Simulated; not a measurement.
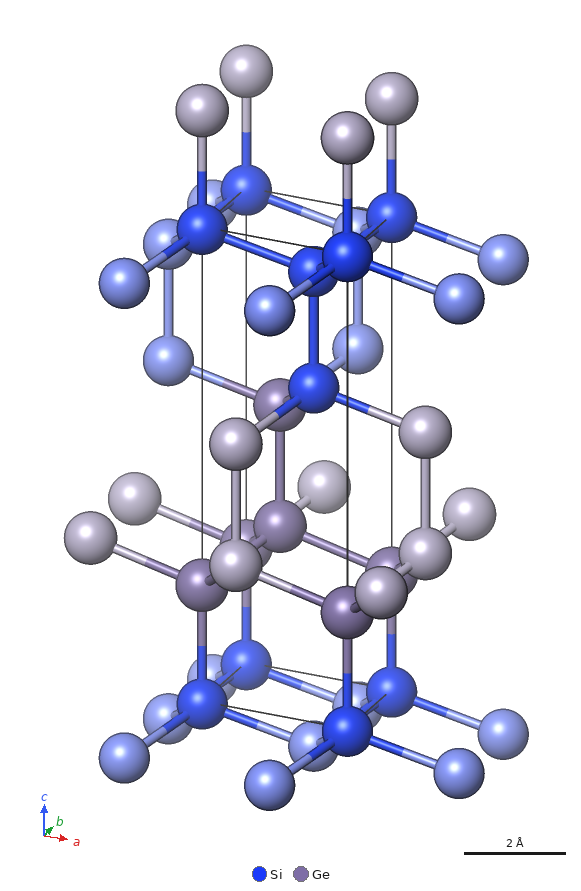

This ball-and-stick model is shown from a general direction. The conventional unit cell is drawn as a box. Atoms outside the box are added where they are bonded to one inside, in fainter colours.

SiGe, space group P3m1 (No. 156), a = 3.93 Å, b = 3.93 Å, c = 9.60 Å, α = 90.00°, β = 90.00°, γ = 120.00°.

Theory: difference of finished runs, DFT, PBE0, plane waves, PAW. Numerical settings: plane-wave cutoff 420 eV.

Question: What is the band gap, if any?

Answer: A semiconductor at this level, with a gap of 1.61 eV.

The cell started as a structure type filled with these elements by a generator (whether the compound takes this form wasn't checked). Earlier steps of the study, as a rule a relaxation of our own, may have changed the cell and positions, so they can lie some per cent off the listed ones. It was run through an electronic-structure code as a DFT input.
